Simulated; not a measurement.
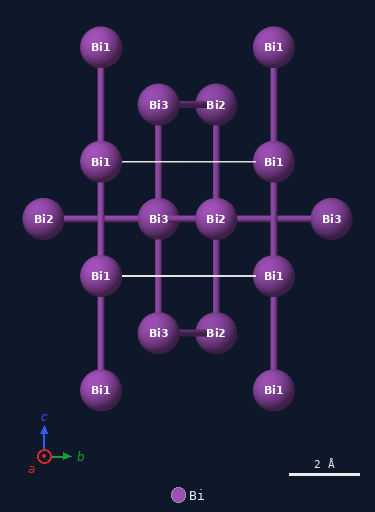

Starting structure of solid Bi (built on the omega_191 type) (coarse preliminary run). A ball-and-stick model of the cell of the calculation, seen along the a axis.

Case: omega type (P6/mmm, No. 191).

Theory: DFT r2SCAN, scalar-relativistic, plane waves, PAW.

Input file:
```yaml
crystal:
  lattice:
    - [5.7468077569, 0.0, 0.0]
    - [-2.8734038784, 4.9768815081, 0.0]
    - [0.0, 0.0, 3.2927319607]
  atoms:
    - { symbol: Bi, position: [0.0, 0.0, 0.0] }
    - { symbol: Bi, position: [0.3333333333, 0.6666666667, 0.5] }
    - { symbol: Bi, position: [0.6666666667, 0.3333333333, 0.5] }
basis:
  ecutwfc: 500
kpoints:
  mp_grid: { grid: [6, 6, 6] }
hamiltonian:
  xc: r2scan
scf:
  occupations: { method: gaussian, width: 0.1 }
  lower_state_search: "off"
output:
  forces: true
  stress: true
  eigenvalues: true
relax:
  adjacent_minimum: "off"
  f_tol: 0.04
  max_steps: 70
  cell: { stress_tol: 0.4 }
```

Q: Predict the outcome.

A: The atoms keep their places relative to the cell (all moves are under 0.005 Å). The volume changes by +0.2 %, with a = b 5.747 → 5.736 Å (−0.2 %), c 3.293 → 3.311 Å (+0.6 %). Among the contacts that change: Bi1–Bi1 3.293 → 3.311 Å, Bi2–Bi3 3.318 → 3.311 Å. The space group stays P6/mmm (No. 191). After 1 accepted move (2 points after the start) the energy has fallen by 0.2 meV per atom. All forces vanish by symmetry, so only the cell relaxes. Pressure: 0.06 GPa at the start and −0.08 GPa at the end. The SCF was repeated once at an unchanged geometry on a basis and grid sized afresh for the cell, which shifted the energy by less than 0.05 meV per atom at most.

History of the run:

| step | E − E(0), meV/atom | pressure, GPa | volume, Å³/atom | note |
| --- | --- | --- | --- | --- |
| 0 | 0.00 | 0.06 | 31.392 |  |
| 1 | -0.19 | -0.08 | 31.445 |  |
| 2 | -0.20 | -0.08 | 31.445 | same geometry, new basis |

The structure at the end:

```
CELL_PARAMETERS angstrom
5.73567 0.00000 0.00000
-2.86784 4.96724 0.00000
0.00000 0.00000 3.31108
ATOMIC_POSITIONS crystal
Bi 0.00000 0.00000 0.00000
Bi 0.33333 0.66667 0.50000
Bi 0.66667 0.33333 0.50000
```

Cost: the r2SCAN cell relaxation behind this (3 atoms in its input) needed 31 s of wall time on one thread (processor not recorded). The program was a development build.
